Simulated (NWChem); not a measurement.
# Run report: TiNH₂Cl₃, energy and gradient calculation

System: TiNH₂Cl₃.
Method: PBE/def2-SVP, RKS (NWChem 7.3.0).

The run did not end well. The geometry comes from this level: PBE0-D4/def2-TZVP.

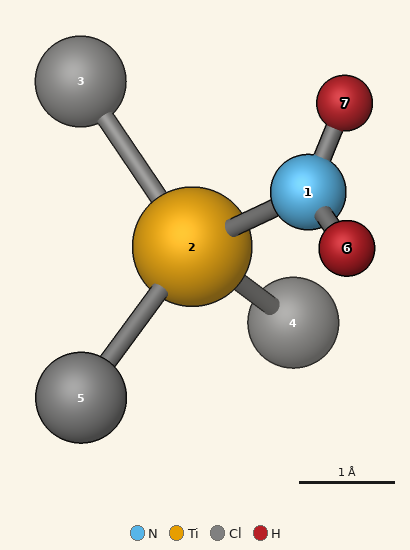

Figure 1. The structure (ball-and-stick view, seen at a tilt; atoms are numbered from 1 in the order of the input). Sticks mark near contacts. Bond lengths as drawn: Cl–Ti 2.18 to 2.19 Å, H–N 1.01 Å and N–Ti 1.84 Å.

The input
```
start sp
memory stack 880 mb heap 220 mb global 1100 mb

geometry units angstrom noautosym nocenter noautoz
  N     -0.676400     0.479600     0.813100
  Ti     0.416000    -0.273300    -0.459100
  Cl     1.922500    -1.442100     0.599700
  Cl    -0.771400    -1.594700    -1.742800
  Cl     1.232300     1.358700    -1.654500
  H     -1.200200     1.334700     0.679200
  H     -0.861700     0.068900     1.718900
end

basis spherical bse
  N library def2-SVP
  Ti library def2-SVP
  Cl library def2-SVP
  H library def2-SVP
end

dft
  xc xpbe96 cpbe96
  grid fine
  convergence energy 1e-08
  iterations 100
  mulliken
  print low
end

task dft gradient
```

Run as:
```bash
nwchem sp.nw > sp.out
```

Output
```
Northwest Computational Chemistry Package (NWChem) 7.3.0
             --------------------------------------------------------

           Job information
           ---------------

    nwchem branch   = 7.3.0
    use scalapack   = T
    input           = sp.nw
    prefix          = sp.
    data base       = ./sp.db
    status          = startup
    nproc           =        1

           Memory information
           ------------------

    heap     =     28835838 doubles =      220.0 Mbytes
    stack    =    115343355 doubles =      880.0 Mbytes
    global   =    144179200 doubles =     1100.0 Mbytes (distinct from heap & stack)
    total    =    288358393 doubles =     2200.0 Mbytes
    verify   = yes
    hardfail = no

           Directory information
           ---------------------

  0 permanent = .
  0 scratch   = .

                                NWChem Input Module
                                -------------------

 Scaling coordinates for geometry "geometry" by  1.889725989
 (inverse scale =  0.529177249)

                             Geometry "geometry" -> ""
                             -------------------------

 Output coordinates in angstroms (scale by  1.889725989 to convert to a.u.)

  No.       Tag          Charge          X              Y              Z
 ---- ---------------- ---------- -------------- -------------- --------------
    1 N                    7.0000    -0.67640000     0.47960000     0.81310000
    2 Ti                  22.0000     0.41600000    -0.27330000    -0.45910000
    3 Cl                  17.0000     1.92250000    -1.44210000     0.59970000
    4 Cl                  17.0000    -0.77140000    -1.59470000    -1.74280000
    5 Cl                  17.0000     1.23230000     1.35870000    -1.65450000
    6 H                    1.0000    -1.20020000     1.33470000     0.67920000
    7 H                    1.0000    -0.86170000     0.06890000     1.71890000

      Atomic Mass
      -----------

      N                 14.003070
      Ti                45.948000
      Cl                34.968850
      H                  1.007825

 Effective nuclear repulsion energy (a.u.)     532.6294276587

            Nuclear Dipole moment (a.u.)
            ----------------------------
        X                 Y               Z
 ---------------- ---------------- ----------------
    81.0184112810   -56.2750950769   -93.6729613635

            XYZ format geometry
            -------------------
     7
 geometry
 N                    -0.67640000     0.47960000     0.81310000
 Ti                    0.41600000    -0.27330000    -0.45910000
 Cl                    1.92250000    -1.44210000     0.59970000
 Cl                   -0.77140000    -1.59470000    -1.74280000
 Cl                    1.23230000     1.35870000    -1.65450000
 H                    -1.20020000     1.33470000     0.67920000
 H                    -0.86170000     0.06890000     1.71890000

 ==============================================================================
                                internuclear distances
 ------------------------------------------------------------------------------
       center one      |      center two      | atomic units |  angstroms
 ------------------------------------------------------------------------------
    2 Ti               |   1 N                |     3.47355  |     1.83812
    3 Cl               |   2 Ti               |     4.12146  |     2.18098
    4 Cl               |   2 Ti               |     4.14186  |     2.19178
    5 Cl               |   2 Ti               |     4.12235  |     2.18146
    6 H                |   1 N                |     1.91179  |     1.01168
    7 H                |   1 N                |     1.91179  |     1.01167
 ------------------------------------------------------------------------------
                         number of included internuclear distances:          6
 ==============================================================================

 ==============================================================================
                                 internuclear angles
 ------------------------------------------------------------------------------
        center 1       |       center 2       |       center 3       |  degrees
 ------------------------------------------------------------------------------
    2 Ti               |   1 N                |   6 H                |   124.22
    2 Ti               |   1 N                |   7 H                |   124.21
    6 H                |   1 N                |   7 H                |   111.52
    1 N                |   2 Ti               |   3 Cl               |   107.10
    1 N                |   2 Ti               |   4 Cl               |   109.29
    1 N                |   2 Ti               |   5 Cl               |   107.17
    3 Cl               |   2 Ti               |   4 Cl               |   109.60
    3 Cl               |   2 Ti               |   5 Cl               |   114.11
    4 Cl               |   2 Ti               |   5 Cl               |   109.44
 ------------------------------------------------------------------------------
                            number of included internuclear angles:          9
 ==============================================================================

                      Basis "ao basis" -> "" (spherical)
                      -----
  [basis functions not shown]

 Summary of "ao basis" -> "" (spherical)
 ------------------------------------------------------------------------------
       Tag                 Description            Shells   Functions and Types
 ---------------- ------------------------------  ------  ---------------------
 N                          def2-SVP                 6       14   3s2p1d
 Ti                         def2-SVP                11       31   5s3p2d1f
 Cl                         def2-SVP                 8       18   4s3p1d
 H                          def2-SVP                 3        5   2s1p

  pbe96 is a nonlocal functional; adding pw91lda local functional.

                                 NWChem DFT Module
                                 -----------------

  Caching 1-el integrals
   Time after variat. SCF:      1.8

     ---------------------------------------------
      Total Density - Mulliken Population Analysis
     ---------------------------------------------

    Atom       Charge   Shell Charges
 -----------   ------   -------------------------------------------------------
    1 N    7     8.04   1.99  1.06  0.49  2.73  1.77  0.00
    2 Ti  22    19.71   2.00  2.00  2.00  0.33 -0.00  6.00  6.00  0.45  0.35  0.55  0.04
    3 Cl  17    17.58   2.00  1.99  1.23  0.71  5.94  2.25  3.45  0.01
    4 Cl  17    17.59   2.00  1.99  1.23  0.71  5.94  2.25  3.45  0.01
    5 Cl  17    17.58   2.00  1.99  1.23  0.71  5.94  2.25  3.45  0.01
    6 H    1     0.75   0.59  0.12  0.05
    7 H    1     0.75   0.58  0.12  0.05
   Time prior to 1st pass:      1.8

           Memory utilization after 1st SCF pass:
           Heap Space remaining (MW):        0.00                 136
          Stack Space remaining (MW):      115.34           115342572

   convergence    iter        energy       DeltaE   RMS-Dens  Diis-err    time
 ---------------- ----- ----------------- --------- --------- ---------  ------
 d= 0,ls=0.0,diis     1  -2284.3273893508 -2.82D+03  5.22D-02  2.46D+00     7.1
 d= 0,ls=0.5,diis     2  -2265.1513641185  1.92D+01  1.14D-02  1.07D+02    12.2
 d= 0,ls=0.5,diis     3  -2269.5497118067 -4.40D+00  2.84D-03  1.06D+02    18.7
 d= 0,ls=0.5,diis     4  -2270.5766634935 -1.03D+00  8.17D-03  1.05D+02    25.0
 d= 0,ls=0.5,diis     5  -2274.3876250630 -3.81D+00  6.45D-03  8.80D+01    31.9
 d= 0,ls=0.5,diis     6  -2277.1977867701 -2.81D+00  5.34D-03  6.82D+01    37.0
 d= 0,ls=0.5,diis     7  -2279.3143913201 -2.12D+00  3.98D-03  4.93D+01    42.8
 d= 0,ls=0.5,diis     8  -2280.5931196848 -1.28D+00  2.49D-03  3.69D+01    48.1
 d= 0,ls=0.5,diis     9  -2280.9358207693 -3.43D-01  2.02D-03  3.42D+01    53.4
 d= 0,ls=0.5,diis    10  -2281.3100496887 -3.74D-01  5.52D-03  3.08D+01    58.5
 d= 0,ls=0.5,diis    11  -2282.7462975542 -1.44D+00  2.25D-02  1.58D+01    63.8
 d= 0,ls=0.5,diis    12  -2284.4818726778 -1.74D+00  6.41D-03  2.08D+00    70.1
  Resetting Diis
 d= 0,ls=0.5,diis    13  -2284.5176533292 -3.58D-02  4.56D-03  1.76D+00    76.1
 d= 0,ls=0.5,diis    14  -2284.6569291934 -1.39D-01  1.33D-02  9.39D-01    82.0
 d= 0,ls=0.5,diis    15  -2284.4223444966  2.35D-01  2.97D-03  4.12D+00    87.4
 d= 0,ls=0.5,diis    16  -2284.5506711944 -1.28D-01  1.70D-03  2.63D+00    92.5
 d= 0,ls=0.5,diis    17  -2284.6480311729 -9.74D-02  1.59D-03  1.66D+00    98.3
 d= 0,ls=0.5,diis    18  -2284.7334865082 -8.55D-02  1.43D-03  8.63D-01   103.5
 d= 0,ls=0.5,diis    19  -2284.7894535360 -5.60D-02  1.19D-03  3.87D-01   110.2
 d= 0,ls=0.5,diis    20  -2284.8205452459 -3.11D-02  8.86D-04  1.46D-01   115.7
 d= 0,ls=0.5,diis    21  -2284.8346917200 -1.41D-02  5.96D-04  4.63D-02   121.3
 d= 0,ls=0.5,diis    22  -2284.8398565628 -5.16D-03  3.98D-04  1.50D-02   127.3
 d= 0,ls=0.5,diis    23  -2284.8416625275 -1.81D-03  2.80D-04  6.28D-03   131.7
 d= 0,ls=0.5,diis    24  -2284.8423602927 -6.98D-04  2.14D-04  3.86D-03   136.8
 d= 0,ls=0.5,diis    25  -2284.8427510645 -3.91D-04  1.72D-04  2.57D-03   141.8
 d= 0,ls=0.5,diis    26  -2284.8430423564 -2.91D-04  1.37D-04  1.38D-03   147.4
 d= 0,ls=0.5,diis    27  -2284.8432154295 -1.73D-04  1.05D-04  7.07D-04   152.1
 d= 0,ls=0.5,diis    28  -2284.8433079440 -9.25D-05  8.29D-05  4.06D-04   157.0
 d= 0,ls=0.5,diis    29  -2284.8433636727 -5.57D-05  6.56D-05  2.29D-04   162.9
 d= 0,ls=0.5,diis    30  -2284.8433972366 -3.36D-05  5.12D-05  1.29D-04   169.7
 d= 0,ls=0.5,diis    31  -2284.8434163644 -1.91D-05  4.07D-05  7.99D-05   176.2
 d= 0,ls=0.5,diis    32  -2284.8434285489 -1.22D-05  3.21D-05  4.74D-05   181.6
 d= 0,ls=0.5,diis    33  -2284.8434360558 -7.51D-06  2.55D-05  2.80D-05   186.4
 d= 0,ls=0.5,diis    34  -2284.8434406774 -4.62D-06  2.02D-05  1.65D-05   190.8
 d= 0,ls=0.5,diis    35  -2284.8434435308 -2.85D-06  1.60D-05  9.71D-06   195.2
 d= 0,ls=0.5,diis    36  -2284.8434452805 -1.75D-06  1.26D-05  5.74D-06   200.0
 d= 0,ls=0.5,diis    37  -2284.8434463556 -1.08D-06  1.00D-05  3.42D-06   204.3
 d= 0,ls=0.5,diis    38  -2284.8434470189 -6.63D-07  7.92D-06  2.07D-06   209.0
 d= 0,ls=0.5,diis    39  -2284.8434474298 -4.11D-07  6.29D-06  1.27D-06   213.8
 d= 0,ls=0.5,diis    40  -2284.8434476874 -2.58D-07  4.99D-06  7.73D-07   218.3
 d= 0,ls=0.5,diis    41  -2284.8434478477 -1.60D-07  3.96D-06  4.78D-07   223.3
 d= 0,ls=0.5,diis    42  -2284.8434479482 -1.01D-07  3.14D-06  2.97D-07   227.6
 d= 0,ls=0.5,diis    43  -2284.8434480114 -6.32D-08  2.50D-06  1.84D-07   231.8
 d= 0,ls=0.5,diis    44  -2284.8434480510 -3.96D-08  1.98D-06  1.16D-07   236.2
```

Outcome

```tsv
quantity	value
outcome	stopped at the time limit
hardware	1 thread of Intel Xeon @ 2.50GHz (Skylake/Cascade Lake), 32 GiB of memory available, shared host
wall time	4 min
peak memory	0.12 GiB
```

Diagnosis

The run was cut off by its time limit, so the output is incomplete.
